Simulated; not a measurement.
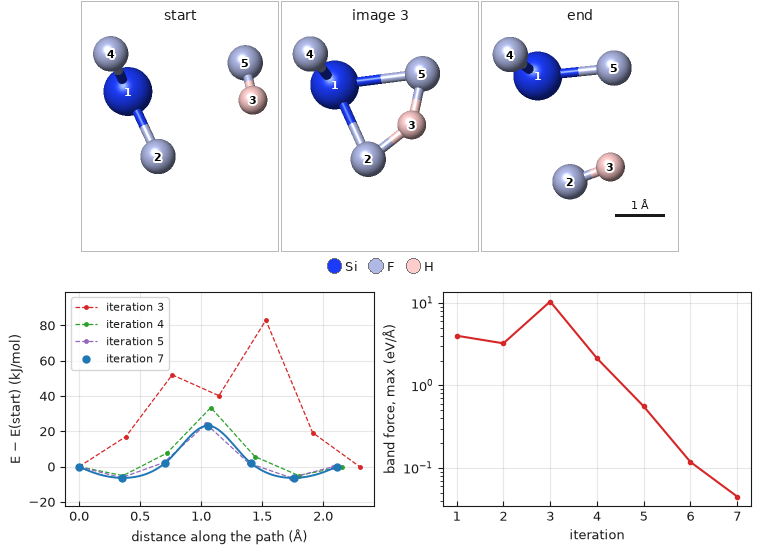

A nudged-elastic-band calculation for SiHF₃, made up of SiF$_{2}$ and HF. Images are numbered from 0 (start) to 6 (end). The plot follows the band through its iterations. The picture is a ball-and-stick view, seen at a tilt.

All numbers below come from RKS PBE0-D4/def2-SVP. Set-up: 5 movable images; climbing image.

Q: How did the profile develop, and is the result final?

A: The run is converged, with reservations. The band converged in 7 iterations. The largest component of the band force went from 4 to 0.045 eV/Å. The climbing image converged on the top of the path. Its curvatures weren't checked. The largest force component is 1.06 eV/Å at the start and 0.86 eV/Å at the end; unless such forces sit on atoms held in place, that end is no minimum, and the barrier measured from it can be far off. The settings are unsound (stiff springs), so the numbers of this run aren't to be trusted. The first iteration put the highest image at 294.4 kJ/mol. Relative to the start the highest point is image 3 at +23.2 kJ/mol and the end lies at 0.0 kJ/mol, but the profile dips to −6.4 kJ/mol at image 1 on the way, so an end point isn't at the bottom of its valley along this path.

Limits of the set-up: the start holds two separate molecules, 2.3 Å apart at their closest, whose relative position is a soft coordinate.

Cost: 44 s on 2 threads of Arm Neoverse V2, on a shared host.
